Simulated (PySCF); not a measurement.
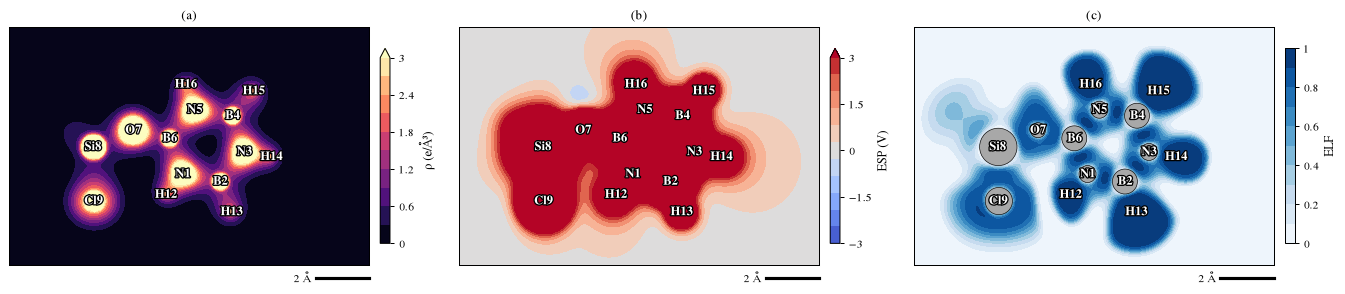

B3Cl3H5N3OSi (SMILES Cl[Si](Cl)(Cl)OB1NBNBN1). (a) total electron density; (b) electrostatic potential; (c) ELF on the plane of atoms B6, N1 and H12. Grey discs cover the atomic cores in the ELF map.

Geometry: PBE0-D3(BJ)/def2-SVP.

These are results of PySCF, PBE0/pcSseg-1, SCF density, gas phase, non-relativistic, not measurements.

```xyz
16

N     0.7158    0.0790    0.7977
B     0.1875    0.9392    1.8062
N    -1.1154    1.4830    1.5998
B    -1.8947    1.1952    0.4391
N    -1.3207    0.3291   -0.5369
B    -0.0222   -0.2365   -0.3809
O     0.4682   -1.0681   -1.3806
Si    1.7543   -1.9114   -1.8783
Cl    3.1230   -2.1426   -0.3664
Cl    2.6593   -0.9423   -3.4236
Cl    1.1469   -3.7536   -2.4932
H     1.6352   -0.3242    0.9300
H     0.8255    1.1956    2.8004
H    -1.5032    2.0947    2.3055
H    -2.9982    1.6650    0.2875
H    -1.8434    0.1043   -1.3735
```

Question: What do the fields say about this system?

Answer: Atoms in the plane: N, B, O, Si, Cl and H. B–O (1.39 Å): ρ is about 1.9 e/Å³ halfway; the ELF peaks at about 0.90 between the atoms: a polar covalent bond. B–N (1.42 Å): ρ at the midpoint is about 1.9 e/Å³; the ELF peaks at about 0.95 between the atoms: a polar covalent bond. Si–O (1.62 Å): ρ is about 1.2 e/Å³ halfway; the ELF peaks at about 0.85 between the atoms, as expected for a short, strongly polar bond. Si–Cl (2.05 Å): ρ at the midpoint is about 0.93 e/Å³; the ELF peaks at about 0.90 between the atoms; a polar covalent bond. N–H (1.01 Å): the density is about 2.8 e/Å³ at the midpoint; the ELF climbs to about 1 towards the hydrogen, as it does in any bond to H; a covalent bond by its length. The ELF also peaks beside Cl9 and O7, away from the bonds: lone-pair regions. Outside the dense part of the molecule the potential is most negative (−0.5 V) near O7.

Run time: the PBE0/pcSseg-1 NMR shielding run behind this (16 atoms in its input) needed 2.2 min on one thread of Arm Neoverse N1, with a peak memory of 1.4 GiB. The host was shared, so the time is rough.
